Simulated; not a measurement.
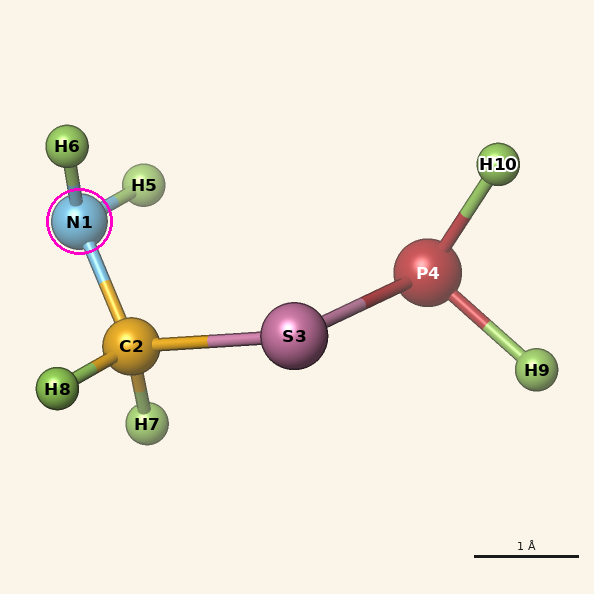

Orthographic view. Distant atoms are faded towards the background colour. The geometry was computed by an optimisation with PBE0-D4/def2-TZVP.

Q: Name the neighbours of the circled atom.

A: The circled atom is N1; it is bonded to C2, H5, H6.

Q: What is the shortest path along bonds from the circled atom to P4?

A: N1–C2–S3–P4, 3 bonds; through space the two are 3.39 Å apart.

Q: Which atom is farthest from the viewer?

A: H5, 1.1 Å behind the mean position.

Q: Of N1 and H6, which is nearer the viewer?

A: H6; the bond to N1 points away from the viewer, so it looks shorter than its 1.01 Å.

Cost: the PBE0-D4/def2-TZVP relaxation behind this (10 atoms in its input) took 50 s on 2 threads of Arm Neoverse V1. The host was shared, so the time is rough. The program was a development build.
